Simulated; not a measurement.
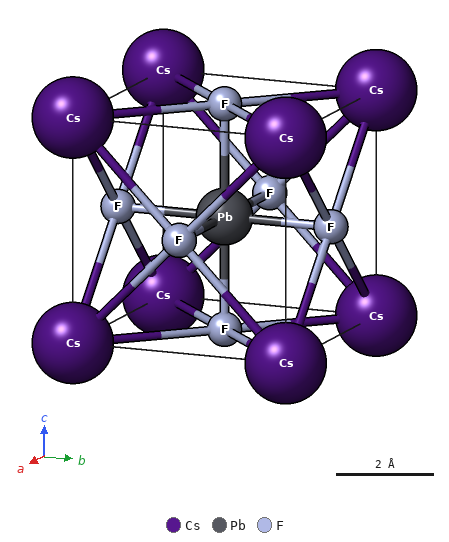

**Figure 1.** The structure (ball-and-stick view of the cell of the calculation, seen slightly off an axis). An atom can appear more than once, as a periodic image.

CsPbF3: single-point calculation

The run: single-point calculation of CsPbF3 (Pm-3m, 5 atoms in the cell). Method and program: DFT, PBEsol, plane waves, PAW, spin-orbit coupling.

The structure was built on a prototype by a generator; it need not be a known phase.

**Input file**
```yaml
crystal:
  lattice:
    - [4.7748028573, 0.0, 0.0]
    - [0.0, 4.7748028573, 0.0]
    - [0.0, 0.0, 4.7748028573]
  atoms:
    - { symbol: Cs, position: [0.0, 0.0, 0.0] }
    - { symbol: Pb, position: [0.5, 0.5, 0.5] }
    - { symbol: F, position: [0.0, 0.5, 0.5] }
    - { symbol: F, position: [0.5, 0.5, 0.0] }
    - { symbol: F, position: [0.5, 0.0, 0.5] }
basis:
  ecutwfc: 420
  ecutrho_ratio: 4
kpoints:
  mp_grid: { grid: [6, 6, 6] }
hamiltonian:
  xc: pbesol
scf:
  occupations: { method: gaussian, width: 0.05 }
  lower_state_search: light
  convergence: { dr2_threshold: 1.0e-06 }
output:
  forces: true
  stress: true
magnetization:
  noncollinear: true
  spin_orbit: true
```

Run as:
```bash
dft run input.yaml --threads 8 --pin off --max-ram 15360MiB --backend cpu --events-out ev --progress --plain --runs-dir out
```

**Output**
```
Warning: scf.convergence.dr2_threshold = 1e-6 eV is looser than this run's default, which is 1e-7 eV or tighter. The error in the forces grows as the threshold's square root, so leave the key out unless less accurate forces are enough
Warning: output.stress: scf.convergence.dr2_threshold = 1e-6 eV is looser than the 5e-10 eV advised for a printed stress (1e-10 eV for each atom of the cell: 5). What an SCF threshold leaves in a stress goes as its square root, and in the free energy as the threshold itself, and one threshold admits the most on a small cell: of the crystals measured, under no hybrid functional and no lock of the moments, on runs that ended without the residual-converged pass, on stresses that held no estimate of that error, the worst erred by over 100 MPa in a component at 1e-7 eV an atom and by under 5 at 1e-10. Set scf.convergence.dr2_threshold to 5e-10 eV or tighter. The threshold is an SCF's pass mark: one that does not reach it within its budget of iterations ends unconverged, or closes short of it on a stop that the run arms, and scf.convergence.dr2_threshold's page says what that costs each kind of run
Engine: dft, aarch64-unknown-linux-gnu
Pseudopotentials: kind: paw_fr
Pseudopotential: Cs, paw_fr, valence charge 9, recommended cutoff 420 eV (normal), Cs.paw#standard-fr
Pseudopotential: Pb, paw_fr, valence charge 14, recommended cutoff 420 eV (normal), Pb.paw#standard-fr
Pseudopotential: F, paw_fr, valence charge 7, recommended cutoff 420 eV (normal), F.paw#standard-fr
Functional definition: PBEsol
  exchange = pbesol_x
  correlation = pbesol_c
non-collinear run that drives no moment, with spin-orbit: no starting moment large enough to seed its density (crystal.atoms[].spin), no starting occupations that ask for one, no magnetisation constraint and no magnetic field, so the semilocal B_xc is pinned to zero
Crystal: 5 atoms, lattice volume = 108.860 Å³
Basis set: ecut = 420 eV, 2103 PW (Γ), exchange–correlation on 64×64×64 points (8 copies of the dense FFT grid, shifted against one another)
Bands: 54, of which v1, the nominal top of the filled ones, is band 44 counted from 1 (43 counted from 0)
Symmetry: 48 space group operations + 48 with time reversal
Magnetic group: BNS 221.93 (UNI 1595), of the structure as read, at distance tolerance 4.8e-5 Å
k-points: 20 of 216
Projection manifold: j_resolved (fully-relativistic pseudo-atomic orbitals)
Non-local potential: Cs, projectors of the file, l = 0: 3, l = 1: 4, l = 2: 4, l = 3: 4
Non-local potential: Pb, projectors of the file, l = 0: 2, l = 1: 4, l = 2: 4, l = 3: 4
Non-local potential: F, projectors of the file, l = 0: 2, l = 1: 4, l = 2: 2
PAW form: soft (Blöchl's): semilocal exchange-correlation on the pseudo side does not see the compensation charge
PAW frozen core: Cs, regenerated for the run's functional, and the local potential with it (the file was generated under x = pbe(κ = 0.804, μ = 0.2195149727645171), c = pbe(β = 0.06672455060314922))
PAW frozen core: Pb, regenerated for the run's functional, and the local potential with it (the file was generated under x = pbe(κ = 0.804, μ = 0.2195149727645171), c = pbe(β = 0.06672455060314922))
PAW frozen core: F, regenerated for the run's functional, and the local potential with it (the file was generated under x = pbe(κ = 0.804, μ = 0.2195149727645171), c = pbe(β = 0.06672455060314922))
PAW one-centre angular grid: Cs, 194 points (default); XC on 64 Gauss nodes
PAW one-centre angular grid: Pb, 590 points (default); XC on 96 Gauss nodes
PAW one-centre angular grid: F, 110 points (default); XC on 64 Gauss nodes
Initial density: superposition of atomic densities (chi_scale 0.1, normalization cell, long waves kept (reshape's long-wave potential 0.00 eV rms))
Initial wavefunctions: pseudopotential atomic-orbital guess
Functional: x = pbesol(κ = 0.804, μ = 0.12345679012345678), c = pbesol(β = 0.046)
SCF iter   1: F=—  HF=-19791.682862 eV  |F-HF|=—  |Δ(HF+E_count)|=         —  Δρ=1.27e-1  dr2=1.51e1  dr2_m=0.00e0 (ungated)  ethr=3.10e-3  |M|=0.00e0 ∫|m|=0.00e0 μB  |m|>n=0.0e0 m-floor=0.0e0 τ_xc=0.0e0  β_m=0.30  ⟨swp⟩=10.5  Hψ=3329  notcnv=0
preconditioner: auto → Resta (q_TF=auto, 2.346 Å⁻¹)  ε∞=3.6  [insulator: Δε(μ)=0.594 eV  Ē_g=14.202 eV  σ=0.050 eV  W_gap=1.00  n_scr=26 (ndim 8)  ℏωp=23.1 eV  f_vac=0.009  D(μ)=0.00/eV (n_scr^D=0)  ε∞_Penn≈3.6]
spin=Noncollinear: Resta preconditioning applied to the charge; magnetization (m_x, m_y, m_z) channels mix plain (no charge-response kernel on spin).
SCF iter   2: F=—  HF=-19788.313547 eV  |F-HF|=—  |Δ(HF+E_count)|=    3.37e0  Δρ=2.84e-2  dr2=1.65e0  dr2_m=0.00e0 (ungated)  ethr=3.10e-3  |M|=0.00e0 ∫|m|=0.00e0 μB  |m|>n=0.0e0 m-floor=0.0e0 τ_xc=0.0e0  β_m=0.34  ⟨swp⟩=3.1  Hψ=1180  notcnv=0  defer=84
SCF iter   3: F=—  HF=-19787.932870 eV  |F-HF|=—  |Δ(HF+E_count)|=   3.81e-1  Δρ=1.60e-2  dr2=6.12e-1  dr2_m=0.00e0 (ungated)  ethr=3.10e-3  |M|=0.00e0 ∫|m|=0.00e0 μB  |m|>n=0.0e0 m-floor=0.0e0 τ_xc=0.0e0  β_m=0.66  ⟨swp⟩=3.1  Hψ=986  notcnv=0  defer=80
SCF iter   4: F=—  HF=-19787.711640 eV  |F-HF|=—  |Δ(HF+E_count)|=   2.21e-1  Δρ=4.47e-3  dr2=2.59e-2  dr2_m=0.00e0 (ungated)  ethr=1.39e-3  |M|=0.00e0 ∫|m|=0.00e0 μB  |m|>n=0.0e0 m-floor=0.0e0 τ_xc=0.0e0  β_m=0.82  ⟨swp⟩=3.6  Hψ=1114  notcnv=0  defer=78
SCF iter   5: F=—  HF=-19787.711461 eV  |F-HF|=—  |Δ(HF+E_count)|=   1.78e-4  Δρ=9.15e-4  dr2=9.32e-4  dr2_m=0.00e0 (ungated)  ethr=5.90e-5  |M|=0.00e0 ∫|m|=0.00e0 μB  |m|>n=0.0e0 m-floor=0.0e0 τ_xc=0.0e0  β_m=0.91  ⟨swp⟩=3.1  Hψ=1111  notcnv=0  defer=78
SCF iter   6: F=—  HF=-19787.712145 eV  |F-HF|=—  |Δ(HF+E_count)|=   6.83e-4  Δρ=1.39e-4  dr2=2.13e-5  dr2_m=0.00e0 (ungated)  ethr=2.12e-6  |M|=0.00e0 ∫|m|=0.00e0 μB  |m|>n=0.0e0 m-floor=0.0e0 τ_xc=0.0e0  β_m=0.95  ⟨swp⟩=2.0  Hψ=800  notcnv=0  defer=78
SCF iter   7: F=-19787.712165 eV  HF=-19787.712164 eV  |F-HF|=1.20e-6  |Δ(HF+E_count)|=   1.94e-5  Δρ=2.66e-5  dr2=6.61e-7  dr2_m=0.00e0 (ungated)  ethr=2.27e-9  |M|=0.00e0 ∫|m|=0.00e0 μB  |m|>n=0.0e0 m-floor=0.0e0 τ_xc=0.0e0  ⟨swp⟩=3.8  Hψ=2427  notcnv=0
SCF 1 converged in 7 iterations: F = -19787.712165 eV  dr2 = 6.61e-7
  greatest PAW one-centre occupation: 0.984 electrons in one spin orbital (limit 2), on the Pb atom at site 1 (counted from 0), in its partial waves of l = 2
SCF converged after 7 iterations
Magnetization: |M| = 0.0000 μB,  M = (+0.0000, +0.0000, +0.0000) μB
Absolute magnetization: 0.0000 μB (∫|m|)
  site 0: m = (+0.0000, +0.0000, +0.0000) μB, |m| = 0.0000 μB  (R = 1.39 Å)
  site 1: m = (+0.0000, +0.0000, +0.0000) μB, |m| = 0.0000 μB  (R = 0.98 Å)
  site 2: m = (+0.0000, +0.0000, +0.0000) μB, |m| = 0.0000 μB  (R = 0.98 Å)
  site 3: m = (+0.0000, +0.0000, +0.0000) μB, |m| = 0.0000 μB  (R = 0.98 Å)
  site 4: m = (+0.0000, +0.0000, +0.0000) μB, |m| = 0.0000 μB  (R = 0.98 Å)
Free energy (F): -19787.712165 eV
Harris-Foulkes:  -19787.712164 eV  (|F-HF|=1.20e-6)
Internal energy: -19787.712165 eV  (E = F + TS)
E sigma→0 (E₀):  -19787.712165 eV
Fermi energy:    6.647550 eV
--- Per-component energies (eV) ---
  E_band       = -213.060382
  E_kinetic    = 1048.405172
  E_local      = -3565.823501  (includes V_loc(G=0)·N_el)
  E_nonlocal   = 605.363233
  E_hartree    = 1406.175204
  E_xc         = -629.728275
  E_vxc        = -565.543025  (∫ρ·V_xc dr)
  E_paw        = -15858.411321  (= ΣΔE_a)
  E_vpaw       = -547.852959  (= ΣTr[D̂ρ^β])
  E_aug_tail   = 0.006146  (compensation charges beyond the density's cutoff)
  E_ewald      = -2794.045638
  E_core_change = 0.346814  (= ΣΔE_core)
  E_smearing   = -0.000000  (= −TS)
  E_closure    = -0.000000  (closes the sum)
  Σ components = -19787.712165   (vs F -19787.712165, Δ=0.00e0)
--- Forces (eV/Å), atoms counted from 1 ---
  atom   1  Cs    -0.00000000    -0.00000000    -0.00000000
  atom   2  Pb     0.00000000    -0.00000000     0.00000000
  atom   3  F      0.00000000    -0.00000000     0.00000000
  atom   4  F      0.00000000    -0.00000000    -0.00000000
  atom   5  F      0.00000000    -0.00000000     0.00000000
  max |Σ_I F_I| component: 5.56e-29 eV/Å
--- Stress (GPa, compression-positive) ---
        1.053784      -0.000000       0.000000
        0.000000       1.053784       0.000000
       -0.000000       0.000000       1.053784
  P = ⅓ Tr σ = 1.0538 GPa (10.538 kbar)
```

**Key numbers**

```tsv
quantity	value
outcome	converged
space group (tolerance 0.01 Å)	Pm-3m (221)
electrons treated	44
free energy	−19787.7122 eV
Fermi energy	6.648 eV
net moment of the cell	0.00 μB
integrated absolute moment	0.00 μB
pressure	1.05 GPa
largest force (length of the vector)	under 0.001 eV/Å
hardware	8 threads of Arm Neoverse V1, 24 GiB of memory available, shared host
wall time	3.4 s (CPU time 24 s)
peak memory	1.1 GiB
```

**Remarks**

Settings chosen away from the usual ones: scf.lower_state_search = "light", scf.convergence.dr2_threshold = 1e-06. The program warns: the SCF threshold is loose for the printed forces; the SCF threshold is looser than advised for the printed stress.
